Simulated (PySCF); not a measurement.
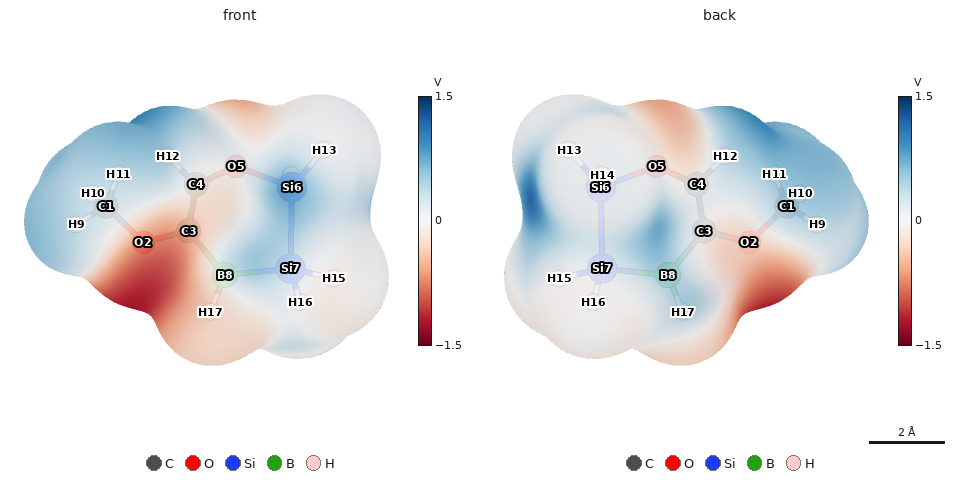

C$_{3}$H$_{9}$BO$_{2}$Si$_{2}$. The electrostatic potential painted on the density surface at 0.001 e/bohr³, seen from the front and from behind; the colour scale runs from red (negative) to blue (positive).

Geometry: GFN2-xTB.

The calculation used PBE0/def2-SVPD, SCF density, gas phase in PySCF.

```yaml
atoms:
  - { symbol: C, position_ang: [3.0183, -0.1237, 0.4121] }
  - { symbol: O, position_ang: [1.9631, -0.8801, -0.1190] }
  - { symbol: C, position_ang: [0.6595, -0.3968, -0.0910] }
  - { symbol: C, position_ang: [0.4021, 0.8164, 0.4691] }
  - { symbol: O, position_ang: [-0.7570, 1.4481, 0.5912] }
  - { symbol: Si, position_ang: [-2.3441, 1.1696, 0.1946] }
  - { symbol: Si, position_ang: [-2.2534, -0.9085, -0.7953] }
  - { symbol: B, position_ang: [-0.3467, -1.3602, -0.7361] }
  - { symbol: H, position_ang: [3.9136, -0.7207, 0.2420] }
  - { symbol: H, position_ang: [2.9014, 0.0460, 1.4887] }
  - { symbol: H, position_ang: [3.1295, 0.8406, -0.0972] }
  - { symbol: H, position_ang: [1.2039, 1.4137, 0.8965] }
  - { symbol: H, position_ang: [-2.6318, 2.3758, -0.5875] }
  - { symbol: H, position_ang: [-2.9745, 1.3483, 1.5060] }
  - { symbol: H, position_ang: [-2.8579, -0.8598, -2.1429] }
  - { symbol: H, position_ang: [-3.1403, -1.8455, -0.0737] }
  - { symbol: H, position_ang: [0.1072, -2.3511, -1.1676] }
```

Which sites attract a positive test charge, and which a negative one?

A positive charge is drawn to the negative regions and a negative charge to the positive ones. The most negative region (about −1.2 V) lies over O2, the most positive (about +1.1 V) over Si6. O2 is a likely acceptor of a hydrogen bond.

What dipole moment does the calculation give?

Its dipole moment is 1.51 D.

Timing: the TDDFT PBE0/def2-SVPD run behind this (17 atoms in its input) needed 1.9 min on one thread of Arm Neoverse N1, with a peak memory of 0.99 GiB. The host was shared with other jobs, which can slow a run.
